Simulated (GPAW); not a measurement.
# Deformation density of Ni₃Sn

Ni₃Sn (space group Pm3̄m, No. 221), with a = 3.736 Å. The map shows the electron density less that of free, spherical, neutral atoms set at the same places, in a plane through a Sn atom and its nearest Ni neighbour. It comes from a density by PBE in GPAW (a 450 eV cutoff and 6 × 6 × 6 k-points). The cell and the atoms were relaxed with PBE first. The run is spin-polarised and started ferromagnetic. Red marks more electrons than in the free atoms, blue fewer; grey discs hide the 0.65 Å about each nucleus in or near the plane.

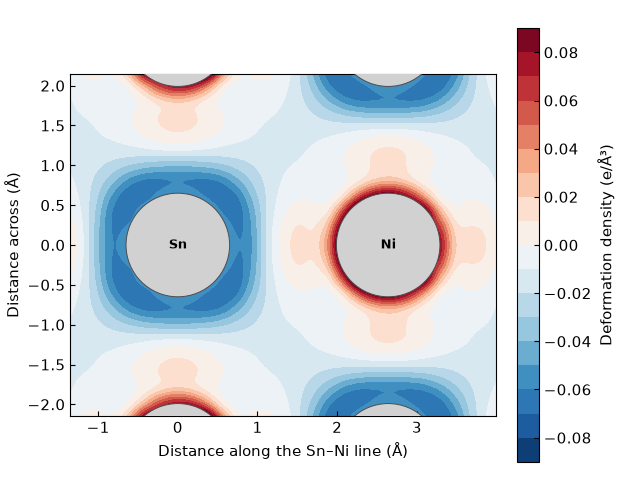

Sn and Ni are 2.64 Å apart. Halfway between them the deformation density is 0.006 e/Å³. In the whole cell, more than half an ångström from the nuclei, the deformation density runs from −0.077 to 0.219 e/Å³. The run says nothing on whether this crystal structure is the stable one.

Unless a measurement is named, the values are calculated.

Measured cost: 34 s on 4 MPI ranks of Arm Neoverse N1, shared host (GPAW, SCF and density, PBE, spin-polarised, Ni3Sn, 4 atoms, k-mesh 6×6×6, cutoff 450 eV).
